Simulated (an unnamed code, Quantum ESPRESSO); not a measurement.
# Ballistic transmission through interlayers of another metal: 12 planar junctions

What share of the lead's channels passes, and what resistance does the junction add to that of the leads?

**Method.** Quantum ESPRESSO 7.5 (pw.x, pwcond.x; lead and junction from one periodic cell, ewind 4 Ry, epsproj 1e-5, nz1 7), geometries as built, no spin polarisation. T and the channel count N are per spin and averaged over the mesh across the current. The added resistance times area is (A/G₀)(1/T − 1/N), with G₀ = 77.48 µS.

The runs side by side:

| junction | level | points across | A (Å²) | N | T | T/N | added A·R (fΩ m²) |
| --- | --- | --- | --- | --- | --- | --- | --- |
| 2 layers of Mo in Pb(111), on the host's sites | PBE, GBRV ultrasoft | 19 | 10.96 | 1.34 | 0.694 | 0.518 | 0.981 |
| 1 layer of W in Li(110), on the host's sites | PBE, JTH PAW | 43 | 8.37 | 0.90 | 0.462 | 0.516 | 1.13 |
| 4 layers of Na in Ca(100), on the host's sites | PBE, GBRV ultrasoft | 21 | 15.24 | 1.10 | 0.557 | 0.506 | 1.74 |
| 4 layers of V in Al(111), on the host's sites | PBE, GBRV ultrasoft | 19 | 7.07 | 1.26 | 0.579 | 0.461 | 0.848 |
| 3 layers of V in Li(110), on the host's sites | PBE, GBRV ultrasoft | 31 | 8.37 | 0.87 | 0.37 | 0.425 | 1.68 |
| 4 layers of Pd in Mo(110), on the host's sites | PBEsol, GBRV ultrasoft | 21 | 7.06 | 0.97 | 0.395 | 0.408 | 1.36 |
| 3 layers of Mo in Rh(100), on the host's sites | PBE, GBRV ultrasoft | 21 | 7.33 | 2.04 | 0.786 | 0.385 | 0.741 |
| 1 layer of Nb in Pb(100), on the host's sites | PBE, GBRV ultrasoft | 15 | 12.65 | 1.55 | 0.55 | 0.356 | 1.91 |
| 4 layers of Au in Rh(100), on the host's sites | PBE, JTH PAW | 15 | 7.33 | 2.31 | 0.633 | 0.274 | 1.09 |
| 1 layer of Nb in Na(110), on the host's sites | LDA, GBRV ultrasoft | 43 | 12.47 | 0.90 | 0.216 | 0.241 | 5.66 |
| 2 layers of Li in Mo(110), on the host's sites | PBEsol, GBRV ultrasoft | 21 | 7.06 | 0.97 | 0.229 | 0.236 | 3.05 |
| 3 layers of Pd in Al(100), on the host's sites | PBEsol, GBRV ultrasoft | 21 | 8.16 | 1.61 | 0.323 | 0.201 | 2.6 |

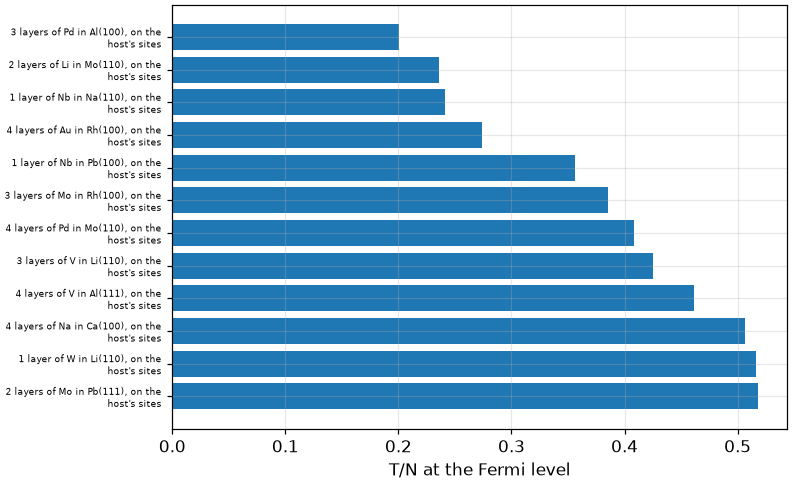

Share of the lead's channels that passes.

**Reading.** The share T/N runs from 0.518 (2 layers of Mo in Pb(111), on the host's sites) down to 0.201 (3 layers of Pd in Al(100), on the host's sites), and the added resistance from 0.741 to 5.66 fΩ m². 0 of the junctions pass over 90 %, 0 under 1 %. By hand, for 3 layers of Mo in Rh(100), on the host's sites: 7.33e−20 m² / 7.748e−5 S × (1/0.786 − 1/2.04) = 0.74 fΩ m².

**Limits.** Leads are short and interfaces unrelaxed. Meshes differ between rows; where one lead shows unlike N, that spread is the sampling error, and ranks within it mean little. Taking off 1/N removes the leads' own (Sharvin) resistance. Runs whose channels or T a second code (unnamed code) didn't bear out were left out. Rows were grouped by T/N.

Measured cost of this study's runs, whether or not they are used above, on shared hosts:

| program | run | level | formula | atoms | k-mesh | cutoff | hardware | runs | wall time |
| --- | --- | --- | --- | --- | --- | --- | --- | --- | --- |
| unnamed code | SCF and transmission | PBE | various | 14 to 24 | 6×6×1 to 10×10×1 | 420 eV | 4 threads of Arm Neoverse V2 | 5 | 19 to 61 s each |
| unnamed code | SCF and transmission | PBE | Li13W | 14 | 8×10×1 | 420 eV | 2 threads of Arm Neoverse V2 | 1 | 44 s |
| unnamed code | SCF and transmission | PBE | Li13V3 | 16 | 8×10×1 | 420 eV | 2 threads of Arm Neoverse N1 | 1 | 99 s |
| unnamed code | SCF and transmission | PBEsol | Mo4Pd | 20 | 9×11×1 | 420 eV | 4 threads of Arm Neoverse V1 | 1 | 72 s |
| unnamed code | SCF and transmission | PBE | Mo3Rh17 | 20 | 9×9×1 | 420 eV | 4 threads of Intel Xeon at 2.70GHz | 1 | 30 s |
| unnamed code | SCF and transmission | LDA | Na13Nb | 14 | 7×8×1 | 420 eV | 4 threads of Arm Neoverse V2 | 1 | 65 s |
| unnamed code | SCF and transmission | PBEsol | LiMo8 | 18 | 9×11×1 | 420 eV | 4 threads of Arm Neoverse V2 | 1 | 50 s |
| unnamed code | SCF and transmission | PBEsol | Al13Pd3 | 16 | 8×8×1 | 420 eV | 2 threads of Arm Neoverse N1 | 1 | 56 s |

Each time is that of one step. Some steps read the files of earlier runs, which need not all be listed here.
